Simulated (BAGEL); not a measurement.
# C3H7N (N-methylethenamine) at RI-MP2/cc-pVDZ (density fitting with qzvpp-jkfit)

What is the energy change on altering one bond length of C3H7N (N-methylethenamine) at RI-MP2/cc-pVDZ (density fitting with qzvpp-jkfit)? 

The results are computed with BAGEL 1.2.2.

**1. Starting point**

C3H7N: 11 atoms, total charge 0, spin state singlet. SMILES: `C=CNC`. The coordinates come from a PBE0-D4/def2-TZVP relaxation. This is one conformer, not always the lowest.

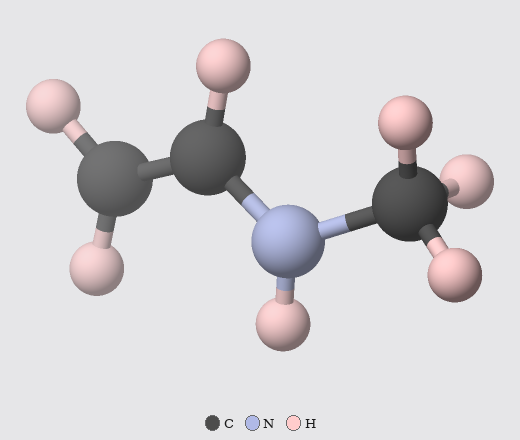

Viewed from a chosen angle; carbon dark grey, nitrogen light blue, hydrogen pink.

**2. A single-point energy at RI-MP2/cc-pVDZ (density fitting with qzvpp-jkfit)**

File calc.json:

```json
{ "bagel" : [

{
  "title" : "molecule",
  "basis" : "cc-pvdz.json",
  "df_basis" : "qzvpp-jkfit",
  "angstrom" : true,
  "geometry" : [
    { "atom" : "C", "xyz" : [      -1.283200,       1.433700,      -0.497200 ] },
    { "atom" : "C", "xyz" : [      -0.319500,       0.749300,       0.121900 ] },
    { "atom" : "N", "xyz" : [      -0.184000,      -0.617900,       0.181600 ] },
    { "atom" : "C", "xyz" : [       1.132200,      -1.190300,       0.320400 ] },
    { "atom" : "H", "xyz" : [      -2.054400,       0.942400,      -1.080700 ] },
    { "atom" : "H", "xyz" : [      -1.330100,       2.509400,      -0.406800 ] },
    { "atom" : "H", "xyz" : [       0.440100,       1.279900,       0.691900 ] },
    { "atom" : "H", "xyz" : [      -0.794000,      -1.121200,      -0.444300 ] },
    { "atom" : "H", "xyz" : [       1.758800,      -1.084500,      -0.576700 ] },
    { "atom" : "H", "xyz" : [       1.650800,      -0.705900,       1.150900 ] },
    { "atom" : "H", "xyz" : [       1.048800,      -2.251600,       0.559800 ] }
  ]
},

{ "title" : "hf" },

{ "title" : "mp2", "ncore" : 4 }

]}
```

The basis set cc-pVDZ is read from a file made from the Basis Set Exchange's data (not shown).

The run is started by

```sh
$ BAGEL_NUM_THREADS=1 BAGEL calc.json > calc.out
```

The log of the run:

```text
* using 1 threads per process

  ===============================================================
  ===============================================================

  *** Geometry ***

  { "atom" : "C", "xyz" : [     -2.424897,      2.709300,     -0.939572 ] },
  { "atom" : "C", "xyz" : [     -0.603767,      1.415972,      0.230358 ] },
  { "atom" : "N", "xyz" : [     -0.347710,     -1.167662,      0.343174 ] },
  { "atom" : "C", "xyz" : [      2.139548,     -2.249341,      0.605468 ] },
  { "atom" : "H", "xyz" : [     -3.882253,      1.780878,     -2.042227 ] },
  { "atom" : "H", "xyz" : [     -2.513525,      4.742079,     -0.768741 ] },
  { "atom" : "H", "xyz" : [      0.831668,      2.418660,      1.307502 ] },
  { "atom" : "H", "xyz" : [     -1.500443,     -2.118761,     -0.839605 ] },
  { "atom" : "H", "xyz" : [      3.323650,     -2.049408,     -1.089805 ] },
  { "atom" : "H", "xyz" : [      3.119560,     -1.333958,      2.174886 ] },
  { "atom" : "H", "xyz" : [      1.981945,     -4.254907,      1.057869 ] },

  Number of auxiliary basis functions:      428

  Since a DF basis is specified, we compute 2- and 3-index integrals:
    o Being stored without compression. Storage requirement is 0.028 GB

  Number of basis functions:       91
  Number of electrons      :       32

    * METHOD: MOLECULE                             0.15

  *** RHF ***

  === Nuclear Repulsion ===
   119.8291160154

      * DIIS with orbital gradients will be used.

  === RHF iteration (cc-pvdz.json) ===
      0       -171.93894116          0.01447802           0.04
      1       -172.08215048          0.00642209           0.03
      2       -172.10504499          0.00166661           0.03
      3       -172.10696601          0.00048473           0.03
      4       -172.10713539          0.00012492           0.03
      5       -172.10714899          0.00003815           0.03
      6       -172.10715097          0.00002315           0.03
      7       -172.10715160          0.00000474           0.03
      8       -172.10715164          0.00000125           0.04
      9       -172.10715164          0.00000044           0.03
     10       -172.10715164          0.00000015           0.03
     11       -172.10715164          0.00000005           0.03
     12       -172.10715164          0.00000002           0.03
     13       -172.10715164          0.00000000           0.03
    * SCF iteration converged.

    * Permanent dipole moment:
           (   -0.403405,     0.436504,     0.095976) a.u.

    * METHOD: HF                                   0.59

  *** RHF ***

  === Nuclear Repulsion ===
   119.8291160154

      * DIIS with orbital gradients will be used.

  === RHF iteration (cc-pvdz.json) ===
      0       -172.10715164          0.00000000           0.03
    * SCF iteration converged.

    * Permanent dipole moment:
           (   -0.403405,     0.436504,     0.095976) a.u.

  === DF-MP2 calculation ===

    * freezing 4 orbitals
    * 3-index integral transformation done
    * assembly done

      MP2 correlation energy:   -0.5832762612      0.03

      MP2 total energy:       -172.6904278986

    * METHOD: MP2                                  0.11

  ===============================================================
```

Wall time 0.98 s (1 thread of Intel Xeon 6975P-C (Granite Rapids), shared host).

**3. The distorted shape**

File mp2.json:

```json
{ "bagel": [

{
  "title": "molecule",
  "basis": "cc-pvdz.json",
  "df_basis": "qzvpp-jkfit",
  "angstrom": true,
  "geometry": [
    { "atom": "C", "xyz": [   -0.897576,    1.679365,   -0.205432 ] },
    { "atom": "C", "xyz": [    0.066124,    0.994965,    0.413668 ] },
    { "atom": "N", "xyz": [    0.201624,   -0.372235,    0.473368 ] },
    { "atom": "C", "xyz": [    1.517824,   -0.944635,    0.612168 ] },
    { "atom": "H", "xyz": [   -2.054400,    0.942400,   -1.080700 ] },
    { "atom": "H", "xyz": [   -0.944476,    2.755065,   -0.115032 ] },
    { "atom": "H", "xyz": [    0.825724,    1.525565,    0.983668 ] },
    { "atom": "H", "xyz": [   -0.408376,   -0.875535,   -0.152532 ] },
    { "atom": "H", "xyz": [    2.144424,   -0.838835,   -0.284932 ] },
    { "atom": "H", "xyz": [    2.036424,   -0.460235,    1.442668 ] },
    { "atom": "H", "xyz": [    1.434424,   -2.005935,    0.851568 ] }
  ]
},
{
  "title": "hf"
},
{
  "title": "mp2",
  "ncore": 4
}

]}
```

The basis set cc-pVDZ is read from a file made from the Basis Set Exchange's data (not shown).

The run is started by

```sh
$ BAGEL_NUM_THREADS=1 BAGEL mp2.json > mp2.out
```

The log of the run:

```text
* using 1 threads per process

  ===============================================================
  ===============================================================

  *** Geometry ***

  { "atom" : "C", "xyz" : [     -1.696173,      3.173540,     -0.388210 ] },
  { "atom" : "C", "xyz" : [      0.124956,      1.880211,      0.781719 ] },
  { "atom" : "N", "xyz" : [      0.381014,     -0.703422,      0.894536 ] },
  { "atom" : "C", "xyz" : [      2.868272,     -1.785101,      1.156830 ] },
  { "atom" : "H", "xyz" : [     -3.882253,      1.780878,     -2.042227 ] },
  { "atom" : "H", "xyz" : [     -1.784801,      5.206318,     -0.217379 ] },
  { "atom" : "H", "xyz" : [      1.560392,      2.882900,      1.858863 ] },
  { "atom" : "H", "xyz" : [     -0.771719,     -1.654521,     -0.288244 ] },
  { "atom" : "H", "xyz" : [      4.052374,     -1.585168,     -0.538443 ] },
  { "atom" : "H", "xyz" : [      3.848284,     -0.869718,      2.726247 ] },
  { "atom" : "H", "xyz" : [      2.710669,     -3.790668,      1.609230 ] },

  Number of auxiliary basis functions:      428

  Since a DF basis is specified, we compute 2- and 3-index integrals:
    o Being stored without compression. Storage requirement is 0.028 GB

  Number of basis functions:       91
  Number of electrons      :       32

    * METHOD: MOLECULE                             0.15

  *** RHF ***

  === Nuclear Repulsion ===
   118.2810385946

      * DIIS with orbital gradients will be used.

  === RHF iteration (cc-pvdz.json) ===
      0       -171.84221838          0.01463033           0.03
      1       -171.98851391          0.00724572           0.03
      2       -172.01769431          0.00168061           0.03
      3       -172.01989793          0.00052404           0.03
      4       -172.02008194          0.00010272           0.03
      5       -172.02009441          0.00003847           0.03
      6       -172.02009593          0.00001595           0.03
      7       -172.02009636          0.00000449           0.03
      8       -172.02009639          0.00000157           0.03
      9       -172.02009640          0.00000054           0.04
     10       -172.02009640          0.00000018           0.03
     11       -172.02009640          0.00000011           0.03
     12       -172.02009640          0.00000002           0.03
     13       -172.02009640          0.00000001           0.03
    * SCF iteration converged.

    * Permanent dipole moment:
           (   -0.611415,     0.354465,    -0.055938) a.u.

    * METHOD: HF                                   0.55

  *** RHF ***

  === Nuclear Repulsion ===
   118.2810385946

      * DIIS with orbital gradients will be used.

  === RHF iteration (cc-pvdz.json) ===
      0       -172.02009640          0.00000000           0.03
    * SCF iteration converged.

    * Permanent dipole moment:
           (   -0.611415,     0.354465,    -0.055938) a.u.

  === DF-MP2 calculation ===

    * freezing 4 orbitals
    * 3-index integral transformation done
    * assembly done

      MP2 correlation energy:   -0.5916534544      0.03

      MP2 total energy:       -172.6117498517

    * METHOD: MP2                                  0.12

  ===============================================================
```

It took 0.96 s on 1 thread of Intel Xeon 6975P-C (Granite Rapids), shared host.

**4. Outcome**

At RI-MP2/cc-pVDZ (density fitting with qzvpp-jkfit), 4 core orbitals frozen:

| quantity | value |
| --- | --- |
| first shape: total energy | -172.69043 Eh |
| first shape: correlation energy (4 core orbitals frozen) | -583.3 mEh |
| distorted shape: total energy | -172.61175 Eh |
| distorted shape: correlation energy (4 core orbitals frozen) | -591.7 mEh |
| energy change with the C1–H5 bond stretched from 1.085 to 1.627 Å | 2.141 eV |

**Reading.** One bond (distorted shape) is far stretched, which a spin-restricted single reference describes badly; perturbation theory on it can break down and give far too much correlation. With the C1–H5 bond stretched from 1.085 to 1.627 Å the energy rises by 2.14 eV (49 kcal/mol). The first shape isn't relaxed at this level, so the change isn't measured from a minimum. A restricted reference can't describe the breaking bond well at this length.
